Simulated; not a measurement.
## Run report: CH5FOSSi, molecular dynamics (part 2 of 3)

The same run, continued: CH5FOSSi; RKS CAM-B3LYP-D4/cc-pVDZ.

Geometry of the input (Å):
```
H  1.3952  1.2898  -1.3847
S  1.6753  0.0126  -0.5977
C  0.0671  0.0444  -0.0610
Si -0.5724  -1.3180  1.1192
O  -0.7565  0.9427  -0.3994
H  -0.2192  1.6929  -1.1064
F  0.6120  2.2262  -1.7637
H  -0.9740  -0.6466  2.3779
H  0.5152  -2.2945  1.3498
H  -1.7428  -1.9496  0.4660
```

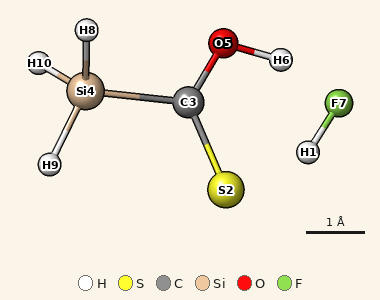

Fig. 1: The geometry at step 22 of the log (ball-and-stick view, seen at a tilt; atoms are numbered from 1 in the order of the input).

### Trajectory as extended XYZ, continued
```
10
Properties=species:S:1:pos:R:3:forces:R:3 step=6 time_fs=3.0 energy=-24593.56366 temperature=255.8
H     1.4047    1.3194   -1.4048   -0.1834  -0.0063   0.0643
S     1.6650    0.0046   -0.5862    0.7706   0.1635  -0.4176
C     0.0610    0.0533   -0.0790   -0.3167  -0.2580   0.3691
Si   -0.5539   -1.3072    1.1129   -0.1493  -1.0588  -0.5192
O    -0.7672    0.9508   -0.4011   -0.2101   0.2216  -0.0696
H    -0.2194    1.7151   -1.1032   -0.0855  -0.1101   0.0257
F     0.6139    2.2139   -1.7552    0.2645   0.1210  -0.1318
H    -0.9694   -0.6326    2.3426   -0.0426   0.1572   0.4662
H     0.5119   -2.3683    1.2879   -0.2205   0.4934   0.1009
H    -1.7349   -1.9947    0.4736    0.1729   0.2764   0.1121
10
Properties=species:S:1:pos:R:3:forces:R:3 step=7 time_fs=3.5 energy=-24593.55099 temperature=243.5
H     1.4050    1.3247   -1.4080   -0.1991  -0.0326   0.0878
S     1.6635    0.0033   -0.5844    0.8074   0.1981  -0.4600
C     0.0598    0.0546   -0.0818   -0.3321  -0.2889   0.4109
Si   -0.5509   -1.3056    1.1117   -0.1899  -1.1457  -0.5441
O    -0.7691    0.9523   -0.4014   -0.2032   0.2559  -0.0961
H    -0.2196    1.7185   -1.1029   -0.1222  -0.1613   0.0634
F     0.6143    2.2119   -1.7538    0.3078   0.1624  -0.1702
H    -0.9691   -0.6291    2.3401   -0.0260   0.1430   0.4645
H     0.5101   -2.3776    1.2782   -0.2339   0.5547   0.1191
H    -1.7327   -2.0006    0.4755    0.1913   0.3142   0.1249
10
Properties=species:S:1:pos:R:3:forces:R:3 step=8 time_fs=4.0 energy=-24593.53892 temperature=231.9
H     1.4049    1.3300   -1.4110   -0.2137  -0.0529   0.1070
S     1.6620    0.0020   -0.5826    0.8383   0.2284  -0.4973
C     0.0585    0.0559   -0.0846   -0.3432  -0.3175   0.4500
Si   -0.5478   -1.3041    1.1105   -0.2393  -1.2003  -0.5436
O    -0.7710    0.9538   -0.4017   -0.1955   0.2875  -0.1217
H    -0.2202    1.7216   -1.1025   -0.1590  -0.2107   0.1012
F     0.6148    2.2099   -1.7525    0.3511   0.2018  -0.2080
H    -0.9688   -0.6252    2.3387   -0.0036   0.1187   0.4423
H     0.5076   -2.3857    1.2688   -0.2333   0.6005   0.1385
H    -1.7300   -2.0057    0.4777    0.1984   0.3445   0.1317
10
Properties=species:S:1:pos:R:3:forces:R:3 step=10 time_fs=5.0 energy=-24593.51872 temperature=212.4
H     1.4030    1.3402   -1.4163   -0.2407  -0.0715   0.1295
S     1.6593   -0.0005   -0.5791    0.8795   0.2744  -0.5547
C     0.0557    0.0583   -0.0897   -0.3484  -0.3687   0.5198
Si   -0.5418   -1.3015    1.1079   -0.3614  -1.2120  -0.4725
O    -0.7750    0.9568   -0.4024   -0.1794   0.3418  -0.1698
H    -0.2225    1.7262   -1.1009   -0.2309  -0.3012   0.1743
F     0.6158    2.2060   -1.7498    0.4372   0.2702  -0.2784
H    -0.9682   -0.6166    2.3389    0.0561   0.0440   0.3454
H     0.5012   -2.3974    1.2510   -0.1893   0.6426   0.1792
H    -1.7231   -2.0134    0.4830    0.1774   0.3804   0.1272
10
Properties=species:S:1:pos:R:3:forces:R:3 step=11 time_fs=5.5 energy=-24593.51118 temperature=205.1
H     1.4012    1.3450   -1.4184   -0.2536  -0.0679   0.1317
S     1.6580   -0.0017   -0.5774    0.8885   0.2895  -0.5739
C     0.0542    0.0593   -0.0921   -0.3406  -0.3922   0.5502
Si   -0.5389   -1.3004    1.1066   -0.4315  -1.1716  -0.4080
O    -0.7770    0.9585   -0.4028   -0.1719   0.3643  -0.1920
H    -0.2245    1.7274   -1.0995   -0.2650  -0.3407   0.2085
F     0.6164    2.2041   -1.7486    0.4801   0.2972  -0.3097
H    -0.9677   -0.6121    2.3404    0.0910  -0.0025   0.2774
H     0.4972   -2.4009    1.2428   -0.1464   0.6382   0.1997
H    -1.7190   -2.0160    0.4862    0.1495   0.3856   0.1161
10
Properties=species:S:1:pos:R:3:forces:R:3 step=13 time_fs=6.5 energy=-24593.50158 temperature=195.8
H     1.3957    1.3542   -1.4218   -0.2796  -0.0310   0.1160
S     1.6557   -0.0041   -0.5742    0.8807   0.3030  -0.5922
C     0.0510    0.0612   -0.0967   -0.2998  -0.4365   0.6017
Si   -0.5331   -1.2984    1.1038   -0.5821  -1.0115  -0.2409
O    -0.7811    0.9619   -0.4036   -0.1607   0.3994  -0.2309
H    -0.2304    1.7274   -1.0951   -0.3284  -0.4046   0.2694
F     0.6177    2.2004   -1.7462    0.5666   0.3335  -0.3624
H    -0.9661   -0.6032    2.3451    0.1637  -0.1024   0.1222
H     0.4884   -2.4035    1.2278   -0.0229   0.5794   0.2389
H    -1.7099   -2.0183    0.4932    0.0623   0.3708   0.0781
10
Properties=species:S:1:pos:R:3:forces:R:3 step=14 time_fs=7.0 energy=-24593.49945 temperature=193.8
H     1.3920    1.3586   -1.4231   -0.2932   0.0030   0.0976
S     1.6546   -0.0052   -0.5727    0.8633   0.3011  -0.5907
C     0.0493    0.0621   -0.0988   -0.2652  -0.4580   0.6224
Si   -0.5303   -1.2975    1.1023   -0.6592  -0.8992  -0.1469
O    -0.7831    0.9636   -0.4041   -0.1588   0.4109  -0.2464
H    -0.2345    1.7260   -1.0920   -0.3571  -0.4276   0.2951
F     0.6185    2.1986   -1.7450    0.6110   0.3422  -0.3836
H    -0.9647   -0.5991    2.3480    0.1986  -0.1512   0.0434
H     0.4838   -2.4027    1.2211    0.0550   0.5270   0.2568
H    -1.7051   -2.0181    0.4970    0.0054   0.3518   0.0525
10
Properties=species:S:1:pos:R:3:forces:R:3 step=15 time_fs=7.5 energy=-24593.49910 temperature=193.4
H     1.3876    1.3631   -1.4241   -0.3074   0.0477   0.0721
S     1.6536   -0.0064   -0.5712    0.8367   0.2933  -0.5821
C     0.0476    0.0628   -0.1007   -0.2202  -0.4794   0.6395
Si   -0.5275   -1.2967    1.1009   -0.7353  -0.7714  -0.0515
O    -0.7853    0.9655   -0.4046   -0.1607   0.4171  -0.2579
H    -0.2394    1.7235   -1.0882   -0.3836  -0.4432   0.3166
F     0.6194    2.1969   -1.7439    0.6570   0.3449  -0.4020
H    -0.9629   -0.5953    2.3509    0.2305  -0.1965  -0.0314
H     0.4793   -2.4006    1.2150    0.1411   0.4615   0.2730
H    -1.7002   -2.0170    0.5010   -0.0581   0.3261   0.0237
10
Properties=species:S:1:pos:R:3:forces:R:3 step=17 time_fs=8.5 energy=-24593.50413 temperature=198.3
H     1.3765    1.3724   -1.4257   -0.3371   0.1669   0.0011
S     1.6518   -0.0086   -0.5683    0.7561   0.2592  -0.5430
C     0.0440    0.0640   -0.1042   -0.0979  -0.5221   0.6622
Si   -0.5222   -1.2953    1.0980   -0.8784  -0.4912   0.1291
O    -0.7895    0.9694   -0.4058   -0.1831   0.4053  -0.2611
H    -0.2521    1.7154   -1.0782   -0.4274  -0.4463   0.3425
F     0.6214    2.1935   -1.7419    0.7554   0.3367  -0.4336
H    -0.9575   -0.5893    2.3565    0.2815  -0.2694  -0.1569
H     0.4717   -2.3932    1.2049    0.3263   0.3017   0.2984
H    -1.6911   -2.0127    0.5090   -0.1953   0.2592  -0.0387
10
Properties=species:S:1:pos:R:3:forces:R:3 step=18 time_fs=9.0 energy=-24593.51001 temperature=204.0
H     1.3698    1.3777   -1.4265   -0.3511   0.2388  -0.0432
S     1.6510   -0.0096   -0.5669    0.7027   0.2331  -0.5128
C     0.0421    0.0644   -0.1058   -0.0205  -0.5431   0.6673
Si   -0.5196   -1.2947    1.0966   -0.9422  -0.3515   0.2080
O    -0.7917    0.9714   -0.4064   -0.2082   0.3812  -0.2470
H    -0.2600    1.7097   -1.0721   -0.4419  -0.4288   0.3427
F     0.6225    2.1919   -1.7410    0.8076   0.3294  -0.4492
H    -0.9538   -0.5872    2.3588    0.2989  -0.2946  -0.2031
H     0.4689   -2.3884    1.2009    0.4184   0.2145   0.3068
H    -1.6871   -2.0095    0.5129   -0.2636   0.2209  -0.0695
10
Properties=species:S:1:pos:R:3:forces:R:3 step=20 time_fs=10.0 energy=-24593.53007 temperature=223.4
H     1.3538    1.3900   -1.4284   -0.3686   0.3926  -0.1422
S     1.6495   -0.0117   -0.5643    0.5734   0.1630  -0.4324
C     0.0384    0.0650   -0.1085    0.1641  -0.5820   0.6638
Si   -0.5148   -1.2935    1.0937   -1.0459  -0.1073   0.3302
O    -0.7962    0.9757   -0.4078   -0.3032   0.2711  -0.1646
H    -0.2789    1.6954   -1.0572   -0.4421  -0.3349   0.2986
F     0.6251    2.1888   -1.7393    0.9105   0.3250  -0.4887
H    -0.9442   -0.5852    2.3619    0.3148  -0.3186  -0.2550
H     0.4666   -2.3774    1.1951    0.5804   0.0476   0.3133
H    -1.6813   -2.0017    0.5202   -0.3834   0.1435  -0.1231
10
Properties=species:S:1:pos:R:3:forces:R:3 step=21 time_fs=10.5 energy=-24593.54440 temperature=237.2
H     1.3445    1.3975   -1.4298   -0.3646   0.4634  -0.1918
S     1.6488   -0.0128   -0.5631    0.4996   0.1201  -0.3835
C     0.0366    0.0650   -0.1097    0.2683  -0.5976   0.6545
Si   -0.5125   -1.2930    1.0924   -1.0826  -0.0167   0.3699
O    -0.7985    0.9779   -0.4085   -0.3816   0.1707  -0.0834
H    -0.2900    1.6870   -1.0487   -0.4176  -0.2465   0.2425
F     0.6266    2.1873   -1.7385    0.9530   0.3382  -0.5167
H    -0.9383   -0.5853    2.3625    0.3129  -0.3167  -0.2593
H     0.4674   -2.3716    1.1933    0.6412  -0.0227   0.3107
H    -1.6797   -1.9973    0.5234   -0.4286   0.1078  -0.1429
10
Properties=species:S:1:pos:R:3:forces:R:3 step=22 time_fs=11.0 energy=-24593.56092 temperature=253.1
H     1.3343    1.4061   -1.4317   -0.3443   0.5188  -0.2361
S     1.6481   -0.0138   -0.5618    0.4216   0.0730  -0.3304
C     0.0349    0.0650   -0.1107    0.3772  -0.6083   0.6396
Si   -0.5103   -1.2924    1.0910   -1.1071   0.0448   0.3937
O    -0.8009    0.9801   -0.4093   -0.4866   0.0284   0.0344
H    -0.3020    1.6779   -1.0396   -0.3679  -0.1205   0.1536
F     0.6282    2.1858   -1.7378    0.9797   0.3716  -0.5536
H    -0.9317   -0.5862    2.3625    0.3046  -0.3056  -0.2488
H     0.4697   -2.3659    1.1923    0.6830  -0.0784   0.3039
H    -1.6791   -1.9926    0.5263   -0.4603   0.0763  -0.1563
10
Properties=species:S:1:pos:R:3:forces:R:3 step=24 time_fs=12.0 energy=-24593.59386 temperature=284.5
H     1.3115    1.4270   -1.4373   -0.2159   0.5293  -0.2847
S     1.6469   -0.0158   -0.5594    0.2616  -0.0270  -0.2178
C     0.0316    0.0646   -0.1124    0.5940  -0.6044   0.5908
Si   -0.5062   -1.2912    1.0885   -1.1161   0.0653   0.3933
O    -0.8058    0.9845   -0.4107   -0.7861  -0.4104   0.4034
H    -0.3286    1.6594   -1.0206   -0.1680   0.2658  -0.1478
F     0.6317    2.1831   -1.7367    0.9386   0.5428  -0.6682
H    -0.9162   -0.5901    2.3608    0.2696  -0.2574  -0.1852
H     0.4794   -2.3551    1.1923    0.6975  -0.1343   0.2772
H    -1.6812   -1.9827    0.5309   -0.4752   0.0303  -0.1611
10
Properties=species:S:1:pos:R:3:forces:R:3 step=25 time_fs=12.5 energy=-24593.60509 temperature=295.1
H     1.2993    1.4394   -1.4410   -0.0824   0.4499  -0.2733
S     1.6464   -0.0168   -0.5583    0.1842  -0.0757  -0.1628
C     0.0302    0.0642   -0.1131    0.6922  -0.5830   0.5558
Si   -0.5042   -1.2907    1.0872   -1.1003   0.0218   0.3706
O    -0.8085    0.9866   -0.4114   -0.9740  -0.7079   0.6538
H    -0.3426    1.6509   -1.0114   -0.0146   0.5232  -0.3608
F     0.6337    2.1818   -1.7362    0.8404   0.7085  -0.7548
H    -0.9075   -0.5930    2.3593    0.2440  -0.2216  -0.1342
H     0.4867   -2.3501    1.1934    0.6673  -0.1321   0.2575
H    -1.6840   -1.9776    0.5326   -0.4567   0.0169  -0.1518
10
Properties=species:S:1:pos:R:3:forces:R:3 step=27 time_fs=13.5 energy=-24593.60440 temperature=294.3
H     1.2747    1.4671   -1.4504    0.3870   0.0338  -0.1382
S     1.6453   -0.0189   -0.5559    0.0479  -0.1571  -0.0687
C     0.0277    0.0631   -0.1141    0.8400  -0.4833   0.4616
Si   -0.5007   -1.2895    1.0849   -1.0339  -0.1606   0.2902
O    -0.8142    0.9905   -0.4123   -1.3464  -1.3728   1.2042
H    -0.3703    1.6382   -0.9963    0.3427   1.0682  -0.8303
F     0.6379    2.1795   -1.7356    0.4155   1.2694  -1.0107
H    -0.8884   -0.6004    2.3553    0.1808  -0.1329  -0.0027
H     0.5061   -2.3411    1.1973    0.5369  -0.0735   0.2068
H    -1.6928   -1.9673    0.5350   -0.3705   0.0088  -0.1122
10
Properties=species:S:1:pos:R:3:forces:R:3 step=28 time_fs=14.0 energy=-24593.59168 temperature=282.1
H     1.2635    1.4814   -1.4557    0.7295  -0.3149  -0.0078
S     1.6447   -0.0199   -0.5548   -0.0062  -0.1847  -0.0347
C     0.0267    0.0624   -0.1144    0.8791  -0.3992   0.4024
Si   -0.4990   -1.2889    1.0837   -0.9877  -0.2885   0.2393
O    -0.8174    0.9922   -0.4125   -1.4712  -1.6618   1.4314
H    -0.3831    1.6354   -0.9914    0.4939   1.2728  -1.0137
F     0.6401    2.1786   -1.7355    0.0809   1.6706  -1.1820
H    -0.8781   -0.6046    2.3533    0.1454  -0.0832   0.0723
H     0.5178   -2.3370    1.2000    0.4428  -0.0235   0.1767
H    -1.6985   -1.9621    0.5357   -0.3064   0.0124  -0.0839
10
Properties=species:S:1:pos:R:3:forces:R:3 step=29 time_fs=14.5 energy=-24593.57446 temperature=265.8
H     1.2540    1.4949   -1.4610    1.1186  -0.7305   0.1545
S     1.6442   -0.0210   -0.5537   -0.0481  -0.2012  -0.0118
C     0.0259    0.0616   -0.1147    0.8894  -0.2906   0.3359
Si   -0.4975   -1.2884    1.0826   -0.9365  -0.4310   0.1868
O    -0.8208    0.9936   -0.4125   -1.5119  -1.8586   1.5693
H    -0.3948    1.6356   -0.9889    0.5862   1.3672  -1.1054
F     0.6423    2.1779   -1.7355   -0.3099   2.1230  -1.3706
H    -0.8675   -0.6089    2.3514    0.1092  -0.0323   0.1489
H     0.5305   -2.3328    1.2032    0.3351   0.0345   0.1442
H    -1.7051   -1.9569    0.5363   -0.2321   0.0196  -0.0518
10
Properties=species:S:1:pos:R:3:forces:R:3 step=31 time_fs=15.5 energy=-24593.55123 temperature=244.0
H     1.2439    1.5156   -1.4702    1.8000  -1.4960   0.4677
S     1.6431   -0.0231   -0.5514   -0.0909  -0.1995  -0.0023
C     0.0248    0.0598   -0.1151    0.8151  -0.0054   0.1875
Si   -0.4946   -1.2874    1.0804   -0.8319  -0.7261   0.0966
O    -0.8282    0.9955   -0.4118   -1.2851  -1.8729   1.4861
H    -0.4139    1.6457   -0.9918    0.5439   1.1263  -0.9264
F     0.6465    2.1774   -1.7361   -1.0249   2.9144  -1.6918
H    -0.8456   -0.6178    2.3488    0.0398   0.0638   0.2905
H     0.5582   -2.3242    1.2104    0.0995   0.1562   0.0746
H    -1.7195   -1.9463    0.5371   -0.0655   0.0391   0.0176
10
Properties=species:S:1:pos:R:3:forces:R:3 step=32 time_fs=16.0 energy=-24593.55728 temperature=249.9
H     1.2450    1.5210   -1.4732    1.9351  -1.6713   0.5481
S     1.6425   -0.0242   -0.5502   -0.0912  -0.1824  -0.0152
C     0.0245    0.0589   -0.1152    0.7306   0.1643   0.1104
Si   -0.4933   -1.2870    1.0793   -0.7838  -0.8625   0.0683
O    -0.8323    0.9961   -0.4112   -1.0416  -1.7125   1.2867
H    -0.4214    1.6551   -0.9968    0.4349   0.8193  -0.6820
F     0.6485    2.1777   -1.7367   -1.1949   3.0798  -1.7537
H    -0.8345   -0.6221    2.3485    0.0092   0.1048   0.3470
H     0.5725   -2.3194    1.2144   -0.0184   0.2117   0.0387
H    -1.7271   -1.9409    0.5376    0.0200   0.0488   0.0517
10
Properties=species:S:1:pos:R:3:forces:R:3 step=33 time_fs=16.5 energy=-24593.57710 temperature=268.7
H     1.2507    1.5224   -1.4749    1.8599  -1.6302   0.5463
S     1.6420   -0.0253   -0.5491   -0.0786  -0.1552  -0.0387
C     0.0244    0.0581   -0.1153    0.6180   0.3447   0.0349
Si   -0.4920   -1.2867    1.0782   -0.7412  -0.9819   0.0567
O    -0.8365    0.9964   -0.4103   -0.7513  -1.4937   1.0312
H    -0.4279    1.6664   -1.0034    0.3075   0.4480  -0.3876
F     0.6503    2.1784   -1.7376   -1.1688   3.0141  -1.7180
H    -0.8234   -0.6261    2.3491   -0.0174   0.1385   0.3887
H     0.5867   -2.3141    1.2184   -0.1305   0.2590   0.0031
H    -1.7346   -1.9354    0.5381    0.1026   0.0566   0.0836
10
Properties=species:S:1:pos:R:3:forces:R:3 step=35 time_fs=17.5 energy=-24593.63056 temperature=319.3
H     1.2748    1.5141   -1.4747    1.1681  -1.0120   0.3418
S     1.6408   -0.0276   -0.5468   -0.0234  -0.0720  -0.1143
C     0.0244    0.0566   -0.1154    0.3288   0.7109  -0.1003
Si   -0.4897   -1.2863    1.0761   -0.6762  -1.1480   0.0943
O    -0.8451    0.9963   -0.4081   -0.1514  -1.0551   0.5113
H    -0.4389    1.6913   -1.0187    0.1065  -0.2885   0.1800
F     0.6535    2.1808   -1.7399   -0.6202   2.3031  -1.4003
H    -0.8012   -0.6331    2.3530   -0.0564   0.1785   0.4164
H     0.6141   -2.3015    1.2264   -0.3238   0.3200  -0.0653
H    -1.7488   -1.9239    0.5399    0.2481   0.0631   0.1363
10
Properties=species:S:1:pos:R:3:forces:R:3 step=36 time_fs=18.0 energy=-24593.64596 temperature=334.0
H     1.2916    1.5059   -1.4732    0.6929  -0.5906   0.2008
S     1.6402   -0.0287   -0.5457    0.0136  -0.0172  -0.1635
C     0.0246    0.0561   -0.1156    0.1662   0.8825  -0.1554
Si   -0.4886   -1.2863    1.0750   -0.6537  -1.1876   0.1454
O    -0.8495    0.9961   -0.4068    0.1194  -0.8892   0.2974
H    -0.4439    1.7031   -1.0260    0.0595  -0.5872   0.3992
F     0.6549    2.1825   -1.7413   -0.2357   1.8149  -1.1822
H    -0.7904   -0.6360    2.3564   -0.0688   0.1836   0.3997
H     0.6267   -2.2941    1.2302   -0.3998   0.3309  -0.0969
H    -1.7551   -1.9180    0.5413    0.3063   0.0600   0.1555
10
Properties=species:S:1:pos:R:3:forces:R:3 step=38 time_fs=19.0 energy=-24593.63483 temperature=323.7
H     1.3289    1.4862   -1.4690   -0.1845   0.1411  -0.0320
S     1.6391   -0.0310   -0.5435    0.0918   0.1102  -0.2738
C     0.0249    0.0556   -0.1159   -0.1566   1.1688  -0.2317
Si   -0.4866   -1.2865    1.0729   -0.6237  -1.1724   0.3063
O    -0.8582    0.9951   -0.4043    0.5669  -0.6952  -0.0023
H    -0.4535    1.7220   -1.0374    0.0629  -0.9871   0.6714
F     0.6578    2.1865   -1.7446    0.4434   0.9200  -0.7703
H    -0.7691   -0.6405    2.3661   -0.0820   0.1656   0.3078
H     0.6490   -2.2769    1.2370   -0.5030   0.3104  -0.1527
H    -1.7653   -1.9056    0.5452    0.3848   0.0386   0.1773
```

The run behind this (10 atoms in its input) took 1.9 min of wall time on 4 threads of Arm Neoverse V1. Launch command: `dft run in.yaml --threads 4 --pin off --events-out ev --progress --plain --max-ram 9574MiB`. The host was shared with other jobs. The program was a development build.
